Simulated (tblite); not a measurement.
**Geometry relaxation of C$_{5}$H$_{6}$BF$_{3}$Si**

- system: C$_{5}$H$_{6}$BF$_{3}$Si
- method: GFN2-xTB geometry optimisation, gas phase (tblite 0.8.0)

It belongs to a series of runs on one base structure; here: H on Si replaced by CF=CF2.

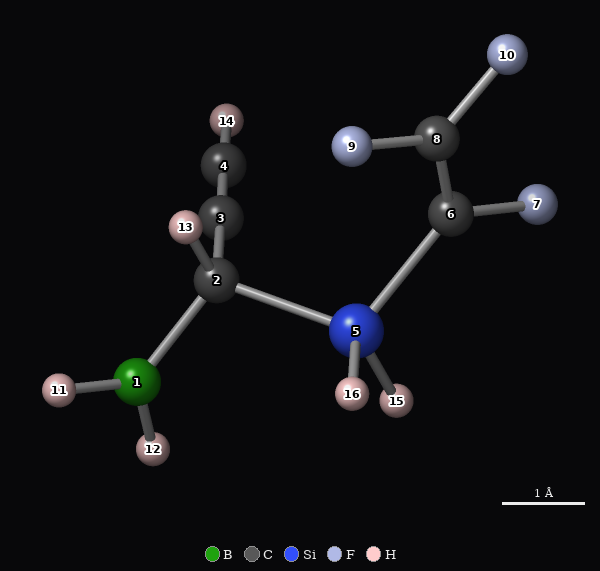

Fig. 1: The structure as given in the input (ball-and-stick view, seen at a tilt; atoms are numbered from 1 in the order of the input).

## Summary

```tsv
quantity	value
outcome	converged
total energy	−838.2004 eV
hardware	1 CPU thread, shared host
wall time	0.85 s
peak memory	0.18 GiB
```

## The input
```
{"job": {"kind": "relax", "xc": "GFN2-xTB", "basis": "xTB"}, "charge": 0, "multiplicity": 1}
B     -2.076900    -1.179300     0.829700
C     -0.966000    -0.113900     0.448200
C     -1.405900     0.709800    -0.656300
C     -1.786900     1.408300    -1.587200
Si     0.609500    -1.016700    -0.011400
C      1.929700     0.205700    -0.448700
F      2.430200     0.213100    -1.715100
C      2.418300     1.076000     0.459100
F      1.949700     1.083400     1.733100
F      3.380300     1.949600     0.103300
H     -2.561700    -1.181600     1.911200
H     -2.459200    -1.966700     0.031400
H     -0.765600     0.529600     1.346900
H     -2.107100     2.003000    -2.387800
H      0.343700    -1.862100    -1.183600
H      1.060200    -1.849400     1.115800
```

The first line tells a small driver script what to run in tblite; the rest is the geometry in Å.

Launch command:
```bash
OMP_NUM_THREADS=1 python <driver script> task.json out
```

## The program's output
```
step      E/eV     max force
  0    -837.81317    2.822
  1    -837.76335    7.906
  2    -838.00686    1.647
  3    -838.04479    1.384
  4    -838.08375    0.634
  5    -838.10575    0.235
  6    -838.10999    0.203
  7    -838.11662    0.193
  8    -838.11910    0.192
  9    -838.12270    0.159
 10    -838.12507    0.152
 11    -838.12779    0.186
 12    -838.13049    0.235
 13    -838.13346    0.200
 14    -838.13580    0.119
 15    -838.13772    0.114
 16    -838.14012    0.181
 17    -838.14343    0.248
 18    -838.14714    0.224
 19    -838.15074    0.148
 20    -838.15414    0.139
 21    -838.15771    0.206
 22    -838.16240    0.281
 23    -838.16770    0.234
 24    -838.17236    0.153
 25    -838.17634    0.150
 26    -838.18018    0.228
 27    -838.17974    0.351
 28    -838.18632    0.205
 29    -838.18837    0.113
 30    -838.19061    0.072
 31    -838.19114    0.068
 32    -838.19329    0.098
 33    -838.19414    0.116
 34    -838.19517    0.087
 35    -838.19573    0.048
 36    -838.19611    0.040
 37    -838.19637    0.041
 38    -838.19664    0.043
 39    -838.19692    0.042
 40    -838.19722    0.064
 41    -838.19754    0.050
 42    -838.19784    0.045
 43    -838.19808    0.037
 44    -838.19825    0.037
 45    -838.19844    0.037
 46    -838.19869    0.043
 47    -838.19903    0.057
 48    -838.19930    0.045
 49    -838.19943    0.023
 50    -838.19951    0.023
 51    -838.19960    0.027
 52    -838.19971    0.035
 53    -838.19983    0.030
 54    -838.19990    0.018
 55    -838.19995    0.017
 56    -838.20001    0.025
 57    -838.20009    0.033
 58    -838.20016    0.026
 59    -838.20021    0.021
 60    -838.20025    0.020
 61    -838.20031    0.018
 62    -838.20036    0.021
 63    -838.20040    0.011
 64    -838.20042    0.009
```

## Trajectory as extended XYZ (Å, eV, eV/Å), 14 of the 65 frames kept, from step=0 to step=64
```
16
Properties=species:S:1:pos:R:3:forces:R:3 step=0 energy=-837.81317
B    -2.0769   -1.1793    0.8297   -0.2420  -0.0520  -0.0130
C    -0.9660   -0.1139    0.4482   -0.9090   0.4880   1.1140
C    -1.4059    0.7098   -0.6563   -0.7630   1.5420  -2.0390
C    -1.7869    1.4083   -1.5872    0.8950  -1.6300   2.1230
Si    0.6095   -1.0167   -0.0114   -0.3070  -1.4480  -0.1200
C     1.9297    0.2057   -0.4487    0.9340   1.1170   0.4000
F     2.4302    0.2131   -1.7151   -0.1840   0.1230   0.7630
C     2.4183    1.0760    0.4591   -0.2000  -0.6920  -1.2940
F     1.9497    1.0834    1.7331    0.8160   0.3990  -1.1860
F     3.3803    1.9496    0.1033   -0.5840  -0.1870   1.1440
H    -2.5617   -1.1816    1.9112    0.2540  -0.0430  -0.3290
H    -2.4592   -1.9667    0.0314    0.1390   0.3410   0.2020
H    -0.7656    0.5296    1.3469   -0.0940  -0.2070  -0.7540
H    -2.1071    2.0030   -2.3878   -0.0140   0.0220   0.0110
H     0.3437   -1.8621   -1.1836    0.1940   0.1120   0.0110
H     1.0602   -1.8494    1.1158    0.0630   0.1150  -0.0310
16
Properties=species:S:1:pos:R:3:forces:R:3 step=5 energy=-838.10575
B    -2.0953   -1.1717    0.8308   -0.0990   0.0370   0.0190
C    -1.0142   -0.1060    0.4688    0.1360   0.0130   0.0300
C    -1.4035    0.7149   -0.6584    0.0320  -0.1250   0.0940
C    -1.7776    1.3929   -1.5712   -0.0190   0.0420  -0.0890
Si    0.5777   -1.0672   -0.0098   -0.1080  -0.0550   0.0070
C     1.9226    0.1963   -0.4481    0.0320   0.0070  -0.1280
F     2.4288    0.2206   -1.6952   -0.0640  -0.1360  -0.1810
C     2.4234    1.0640    0.4093    0.0570   0.1150   0.1180
F     2.0047    1.1171    1.6688   -0.0180   0.0510   0.1380
F     3.3659    1.9670    0.1897    0.0510   0.0700   0.0610
H    -2.5464   -1.1916    1.9018   -0.0080  -0.1060   0.1820
H    -2.4529   -1.9445    0.0362   -0.0720   0.0270  -0.1170
H    -0.7705    0.5425    1.3160   -0.0440   0.1120  -0.0610
H    -2.0998    1.9917   -2.3698    0.0240   0.0130   0.0070
H     0.3585   -1.8673   -1.2049    0.0750  -0.0510  -0.1190
H     1.0710   -1.8497    1.1247    0.0260  -0.0140   0.0380
16
Properties=species:S:1:pos:R:3:forces:R:3 step=10 energy=-838.12507
B    -2.1145   -1.1646    0.8404    0.0680  -0.0150   0.0180
C    -1.0137   -0.1093    0.4767    0.0030  -0.0130  -0.0240
C    -1.4035    0.7000   -0.6605   -0.0100  -0.0400  -0.0200
C    -1.7724    1.3859   -1.5709    0.0130  -0.0160   0.0000
Si    0.5780   -1.0779   -0.0158   -0.0360   0.0870   0.0400
C     1.9266    0.2042   -0.4529   -0.0530  -0.0300   0.0660
F     2.4083    0.1931   -1.7139   -0.0210   0.0260   0.0960
C     2.4289    1.0729    0.4111   -0.0070  -0.0300  -0.0730
F     2.0069    1.1265    1.6744   -0.0250  -0.0360  -0.0630
F     3.3732    1.9815    0.2126    0.0120   0.0050  -0.0180
H    -2.5409   -1.2206    1.9283    0.0390  -0.0620  -0.0350
H    -2.4717   -1.9204    0.0199   -0.0820   0.1210   0.0410
H    -0.7770    0.5708    1.3029    0.0100  -0.0460  -0.0350
H    -2.0920    1.9924   -2.3650    0.0250  -0.0070   0.0040
H     0.3806   -1.8747   -1.2272    0.0650   0.0480   0.0440
H     1.0754   -1.8510    1.1286   -0.0030   0.0060  -0.0410
16
Properties=species:S:1:pos:R:3:forces:R:3 step=15 energy=-838.13772
B    -2.1089   -1.1647    0.8559   -0.0560  -0.0250  -0.0230
C    -1.0170   -0.1141    0.4773   -0.0780   0.0170   0.0180
C    -1.4081    0.6737   -0.6719    0.0000   0.0540  -0.0090
C    -1.7637    1.3754   -1.5747    0.0030   0.0030  -0.0220
Si    0.5722   -1.0677   -0.0081    0.0720  -0.0520   0.0040
C     1.9180    0.2073   -0.4443    0.0050   0.0160  -0.0500
F     2.3841    0.1755   -1.7070    0.0550   0.0420  -0.0530
C     2.4322    1.0791    0.4058   -0.0440  -0.0180   0.0370
F     1.9961    1.1226    1.6648    0.0230   0.0550   0.0460
F     3.3794    1.9872    0.2168   -0.0390  -0.0510  -0.0200
H    -2.5161   -1.2712    1.9456    0.1090  -0.0120   0.0300
H    -2.5269   -1.8562    0.0136   -0.0830   0.0020  -0.0330
H    -0.7760    0.5811    1.2856    0.0310  -0.0030   0.0610
H    -2.0756    1.9915   -2.3629    0.0010  -0.0030  -0.0470
H     0.4251   -1.8594   -1.2270   -0.0130   0.0110  -0.0020
H     1.0777   -1.8510    1.1190    0.0120  -0.0370   0.0640
16
Properties=species:S:1:pos:R:3:forces:R:3 step=20 energy=-838.15414
B    -2.1213   -1.1729    0.8586   -0.0010   0.0900  -0.0140
C    -1.0368   -0.1149    0.4781    0.1200  -0.0360  -0.0610
C    -1.4106    0.6706   -0.6811    0.0470   0.0610   0.0660
C    -1.7523    1.3674   -1.5938    0.0140   0.0070   0.0040
Si    0.5750   -1.0703    0.0136   -0.0660  -0.0270  -0.0420
C     1.9037    0.2122   -0.4501    0.0010  -0.0060   0.0660
F     2.3864    0.1877   -1.7093   -0.0350   0.0100   0.0710
C     2.4161    1.0764    0.4080    0.0460   0.0530  -0.0020
F     1.9913    1.1403    1.6693   -0.0260  -0.0230  -0.0170
F     3.3706    1.9715    0.2064    0.0480   0.0650  -0.0120
H    -2.4241   -1.3428    1.9757    0.0810  -0.0720  -0.0400
H    -2.6406   -1.7736   -0.0014   -0.0190   0.0210   0.0730
H    -0.7656    0.5745    1.2882   -0.1020  -0.0670  -0.0390
H    -2.0537    1.9851   -2.3866    0.0130  -0.0460  -0.0120
H     0.4691   -1.8357   -1.2234   -0.0870  -0.0910  -0.0240
H     1.0852   -1.8665    1.1364   -0.0340   0.0610  -0.0160
16
Properties=species:S:1:pos:R:3:forces:R:3 step=25 energy=-838.17634
B    -2.1357   -1.1586    0.8558    0.0560  -0.1380  -0.0180
C    -1.0365   -0.1255    0.4587   -0.1170   0.0520   0.0620
C    -1.3921    0.6958   -0.6763    0.0140  -0.0640  -0.0900
C    -1.7307    1.3605   -1.6128    0.0200   0.0200  -0.0170
Si    0.5693   -1.0863    0.0131    0.0450   0.0820  -0.0530
C     1.8912    0.2177   -0.4306    0.0420   0.0050  -0.0220
F     2.3760    0.2045   -1.6885   -0.0250  -0.0660  -0.0560
C     2.4117    1.0915    0.4136   -0.0320  -0.0350   0.0230
F     1.9810    1.1596    1.6719    0.0630   0.0750   0.0550
F     3.3731    1.9770    0.1921   -0.0640   0.0130   0.0700
H    -2.2734   -1.4547    1.9817    0.0150  -0.0090  -0.1050
H    -2.7837   -1.6627    0.0197    0.0010   0.0570   0.0950
H    -0.7870    0.5410    1.2879    0.0920   0.0270   0.0820
H    -2.0234    1.9585   -2.4220   -0.0010   0.0280  -0.0220
H     0.4756   -1.8509   -1.2275   -0.0750  -0.0700   0.0180
H     1.0771   -1.8586    1.1517   -0.0340   0.0230  -0.0230
16
Properties=species:S:1:pos:R:3:forces:R:3 step=30 energy=-838.19061
B    -2.1258   -1.1725    0.8516   -0.0120   0.0320   0.0120
C    -1.0475   -0.1224    0.4545    0.0450   0.0000  -0.0170
C    -1.3794    0.6970   -0.6896   -0.0700   0.0080   0.0160
C    -1.7101    1.3610   -1.6304    0.0190  -0.0070  -0.0050
Si    0.5626   -1.0798    0.0034   -0.0310  -0.0450   0.0300
C     1.8893    0.2203   -0.4200   -0.0080   0.0110  -0.0250
F     2.3626    0.2007   -1.6824    0.0350  -0.0080  -0.0210
C     2.4058    1.0989    0.4226   -0.0040   0.0100   0.0030
F     1.9860    1.1850    1.6832   -0.0030  -0.0220   0.0120
F     3.3619    1.9885    0.1976   -0.0120   0.0240  -0.0010
H    -2.1673   -1.5407    1.9605    0.0050  -0.0620  -0.0370
H    -2.8829   -1.5751    0.0571    0.0300  -0.0140   0.0260
H    -0.7829    0.5217    1.3001    0.0250   0.0390  -0.0490
H    -2.0006    1.9466   -2.4505    0.0270   0.0160   0.0040
H     0.4594   -1.8770   -1.2197   -0.0400   0.0220   0.0540
H     1.0611   -1.8432    1.1508   -0.0060  -0.0040  -0.0040
16
Properties=species:S:1:pos:R:3:forces:R:3 step=34 energy=-838.19517
B    -2.1230   -1.1695    0.8540    0.0120  -0.0280   0.0190
C    -1.0462   -0.1195    0.4501   -0.0820   0.0250   0.0150
C    -1.3944    0.6988   -0.6897    0.0340   0.0160  -0.0150
C    -1.6958    1.3608   -1.6415   -0.0050   0.0020   0.0050
Si    0.5593   -1.0800    0.0069    0.0030   0.0280   0.0100
C     1.8852    0.2232   -0.4205    0.0270  -0.0110   0.0140
F     2.3669    0.1972   -1.6804    0.0020   0.0140   0.0080
C     2.4005    1.1026    0.4237   -0.0050   0.0030  -0.0090
F     1.9877    1.1866    1.6871   -0.0400  -0.0400  -0.0140
F     3.3499    2.0000    0.2002   -0.0040   0.0040  -0.0300
H    -2.1195   -1.5991    1.9408    0.0150  -0.0110   0.0010
H    -2.9153   -1.5426    0.0800    0.0280   0.0110  -0.0040
H    -0.7708    0.5283    1.2892   -0.0100   0.0250  -0.0150
H    -1.9817    1.9483   -2.4620    0.0150   0.0090   0.0070
H     0.4362   -1.8853   -1.2027   -0.0140  -0.0220  -0.0410
H     1.0535   -1.8409    1.1535    0.0230  -0.0250   0.0470
16
Properties=species:S:1:pos:R:3:forces:R:3 step=39 energy=-838.19692
B    -2.1194   -1.1739    0.8575    0.0280   0.0310  -0.0020
C    -1.0534   -0.1148    0.4515    0.0300   0.0090  -0.0060
C    -1.3929    0.7020   -0.6921   -0.0030  -0.0010  -0.0040
C    -1.6924    1.3629   -1.6453    0.0030   0.0040   0.0100
Si    0.5556   -1.0795    0.0114    0.0100  -0.0230  -0.0010
C     1.8878    0.2186   -0.4191   -0.0090  -0.0150  -0.0190
F     2.3691    0.1990   -1.6787   -0.0050  -0.0170  -0.0200
C     2.3970    1.1036    0.4222   -0.0130  -0.0160   0.0060
F     1.9794    1.1792    1.6846   -0.0030   0.0100   0.0040
F     3.3426    2.0045    0.1959   -0.0280  -0.0060   0.0130
H    -2.0983   -1.6227    1.9356    0.0150  -0.0060   0.0120
H    -2.9202   -1.5306    0.0869   -0.0050  -0.0230  -0.0170
H    -0.7713    0.5380    1.2843   -0.0260   0.0080   0.0130
H    -1.9711    1.9528   -2.4665    0.0140   0.0050   0.0040
H     0.4257   -1.8883   -1.2001   -0.0010   0.0210   0.0240
H     1.0542   -1.8419    1.1605   -0.0080   0.0180  -0.0150
16
Properties=species:S:1:pos:R:3:forces:R:3 step=44 energy=-838.19825
B    -2.1089   -1.1729    0.8580   -0.0120  -0.0230  -0.0090
C    -1.0497   -0.1062    0.4538   -0.0100  -0.0070   0.0040
C    -1.3893    0.7048   -0.6938    0.0000   0.0050   0.0090
C    -1.6922    1.3696   -1.6432    0.0200   0.0070   0.0000
Si    0.5548   -1.0807    0.0149   -0.0190   0.0160   0.0050
C     1.8901    0.2087   -0.4244   -0.0170   0.0160   0.0020
F     2.3709    0.1945   -1.6844   -0.0100  -0.0230   0.0090
C     2.3894    1.0962    0.4199   -0.0010   0.0100  -0.0090
F     1.9698    1.1709    1.6817   -0.0140  -0.0160  -0.0090
F     3.3266    2.0059    0.1964    0.0040   0.0100   0.0030
H    -2.0918   -1.6253    1.9358    0.0270   0.0250  -0.0020
H    -2.9009   -1.5460    0.0839    0.0180   0.0030  -0.0060
H    -0.7808    0.5529    1.2860    0.0140  -0.0130  -0.0010
H    -1.9620    1.9620   -2.4655    0.0010   0.0010   0.0020
H     0.4118   -1.8867   -1.1948    0.0010  -0.0090   0.0000
H     1.0546   -1.8388    1.1641   -0.0020  -0.0020   0.0030
16
Properties=species:S:1:pos:R:3:forces:R:3 step=49 energy=-838.19943
B    -2.0985   -1.1768    0.8548    0.0090   0.0070   0.0090
C    -1.0514   -0.0989    0.4564    0.0010   0.0070   0.0010
C    -1.3864    0.7118   -0.6913   -0.0050   0.0140  -0.0030
C    -1.6819    1.3799   -1.6405    0.0080   0.0030  -0.0070
Si    0.5484   -1.0788    0.0187    0.0040  -0.0180  -0.0040
C     1.8836    0.2057   -0.4302    0.0010  -0.0070   0.0030
F     2.3677    0.1790   -1.6878   -0.0100   0.0060  -0.0030
C     2.3801    1.0936    0.4150   -0.0090   0.0100  -0.0050
F     1.9546    1.1578    1.6758   -0.0090   0.0120  -0.0050
F     3.3115    2.0107    0.1993    0.0090  -0.0040   0.0030
H    -2.0711   -1.6174    1.9361   -0.0120  -0.0150   0.0120
H    -2.8774   -1.5632    0.0758   -0.0060  -0.0150  -0.0040
H    -0.7847    0.5587    1.2895    0.0180  -0.0050   0.0100
H    -1.9519    1.9708   -2.4634    0.0030   0.0120  -0.0080
H     0.3973   -1.8891   -1.1875    0.0060  -0.0070   0.0030
H     1.0525   -1.8349    1.1679   -0.0070   0.0010  -0.0020
16
Properties=species:S:1:pos:R:3:forces:R:3 step=54 energy=-838.19990
B    -2.0942   -1.1773    0.8554   -0.0060  -0.0070  -0.0020
C    -1.0511   -0.0945    0.4578    0.0010  -0.0080  -0.0020
C    -1.3871    0.7185   -0.6891    0.0100  -0.0010   0.0080
C    -1.6768    1.3855   -1.6412    0.0000   0.0010   0.0080
Si    0.5464   -1.0810    0.0186   -0.0070   0.0090  -0.0030
C     1.8820    0.2034   -0.4321   -0.0090   0.0050  -0.0040
F     2.3637    0.1757   -1.6905    0.0000   0.0050   0.0000
C     2.3747    1.0951    0.4115    0.0040  -0.0130   0.0060
F     1.9463    1.1576    1.6716   -0.0080   0.0160  -0.0010
F     3.3096    2.0101    0.2013   -0.0090  -0.0070  -0.0090
H    -2.0763   -1.6125    1.9400   -0.0010   0.0010  -0.0040
H    -2.8618   -1.5802    0.0716    0.0130   0.0080   0.0080
H    -0.7784    0.5590    1.2928   -0.0010   0.0000  -0.0130
H    -1.9491    1.9783   -2.4627    0.0120  -0.0020   0.0080
H     0.3945   -1.8938   -1.1857    0.0070  -0.0060   0.0020
H     1.0501   -1.8350    1.1693   -0.0060   0.0000  -0.0020
16
Properties=species:S:1:pos:R:3:forces:R:3 step=59 energy=-838.20021
B    -2.0911   -1.1791    0.8568    0.0020   0.0050  -0.0010
C    -1.0515   -0.0938    0.4586    0.0030   0.0030   0.0060
C    -1.3841    0.7224   -0.6865   -0.0060  -0.0150  -0.0050
C    -1.6714    1.3899   -1.6389    0.0010   0.0020   0.0060
Si    0.5431   -1.0817    0.0178    0.0040  -0.0090  -0.0010
C     1.8766    0.2029   -0.4342   -0.0030   0.0020   0.0010
F     2.3598    0.1744   -1.6920    0.0060   0.0010   0.0040
C     2.3704    1.0928    0.4104   -0.0130   0.0150  -0.0070
F     1.9356    1.1634    1.6680    0.0010   0.0000  -0.0020
F     3.3048    2.0077    0.1988    0.0040  -0.0010  -0.0060
H    -2.0731   -1.6147    1.9413    0.0000   0.0050  -0.0080
H    -2.8536   -1.5847    0.0708   -0.0070  -0.0020  -0.0010
H    -0.7747    0.5593    1.2919   -0.0030   0.0030   0.0120
H    -1.9398    1.9837   -2.4607    0.0090   0.0050   0.0050
H     0.3960   -1.8993   -1.1832    0.0000  -0.0070  -0.0080
H     1.0454   -1.8342    1.1695    0.0010  -0.0040   0.0060
16
Properties=species:S:1:pos:R:3:forces:R:3 step=64 energy=-838.20042
B    -2.0899   -1.1794    0.8569   -0.0030  -0.0040  -0.0010
C    -1.0509   -0.0939    0.4603   -0.0010  -0.0060  -0.0030
C    -1.3832    0.7209   -0.6855    0.0040   0.0040   0.0020
C    -1.6667    1.3930   -1.6358    0.0040   0.0010   0.0000
Si    0.5417   -1.0850    0.0169    0.0020   0.0000   0.0030
C     1.8716    0.2036   -0.4352    0.0040  -0.0030   0.0000
F     2.3590    0.1741   -1.6914    0.0020  -0.0060  -0.0020
C     2.3640    1.0956    0.4080    0.0000   0.0010  -0.0020
F     1.9291    1.1692    1.6651    0.0010   0.0040  -0.0020
F     3.3026    2.0060    0.1948   -0.0050   0.0070  -0.0020
H    -2.0684   -1.6175    1.9399   -0.0060  -0.0010   0.0030
H    -2.8535   -1.5846    0.0713   -0.0030   0.0020   0.0020
H    -0.7731    0.5593    1.2938   -0.0040  -0.0070  -0.0020
H    -1.9297    1.9881   -2.4583    0.0020   0.0050   0.0030
H     0.3976   -1.9054   -1.1835   -0.0030   0.0040   0.0050
H     1.0424   -1.8351    1.1714    0.0050  -0.0020  -0.0020
```

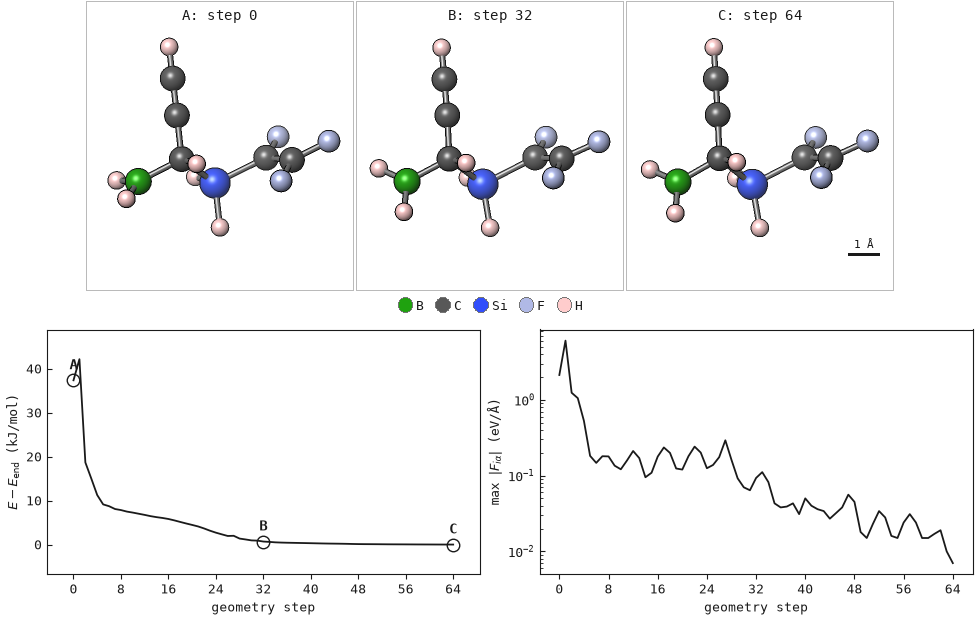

Fig. 2: Frames of the relaxation (ball-and-stick view, seen at a tilt) above the curves, on which the letters mark them (steps are counted from 0).

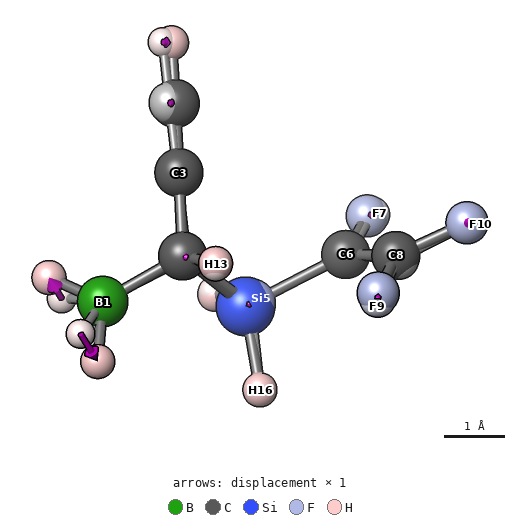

Fig. 3: Start (faint) and end (solid) with the displacements as pink arrows, at true length (ball-and-stick view, seen at a tilt). The two geometries are laid on each other by the best rigid fit. H11 moves most after the best rigid fit: 0.66 Å. Largest moves by element: H 0.66 Å, F 0.13 Å, C 0.13 Å, Si 0.10 Å, B 0.03 Å. Among the contacts that change: Si5–C6 1.852 → 1.906 Å, C2–Si5 1.873 → 1.928 Å, B1–C2 1.586 → 1.554 Å, C2–H13 1.123 → 1.095 Å. Among the angles that change: F9–C8–F10 119.4° → 110.2°, C6–C8–F10 119.9° → 128.7°, B1–C2–C3 110.7° → 116.3°. After 64 geometry steps the energy has fallen by 37.4 kJ/mol. Largest force component: 2.1 eV/Å at the start, 0.007 eV/Å at the end. (Atoms are counted from 1 in the order of the input.)

Hardware: one thread of Arm Neoverse N1. The machine was shared with other jobs.
